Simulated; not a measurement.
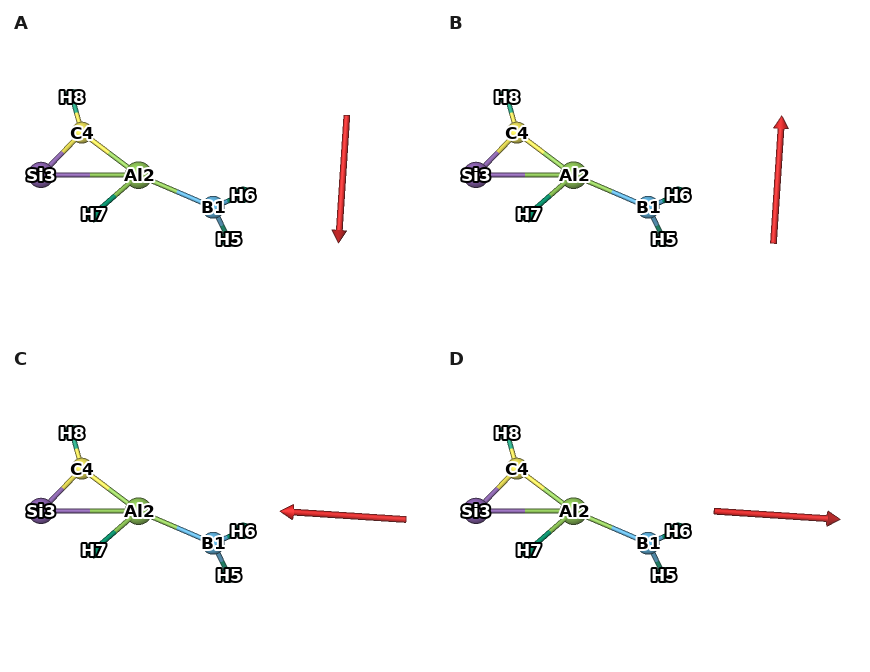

The same molecule four times, each with an arrow. Computed geometry: PBE-D4/def2-SVP optimisation. No frequency run is at hand to confirm it as a minimum. Level of theory: RKS PBE-D4/def2-SVP.

> Which arrow points along the dipole moment, from the negative to the positive end?

D. The dipole moment is 1.25 D; it points from the side of Si3 to the side of H5, H6 (the outermost atoms at the two ends).

The run behind this (8 atoms in its input) took 12 s on 2 threads of Arm Neoverse V1. The host was shared with other jobs. The program was a development build.
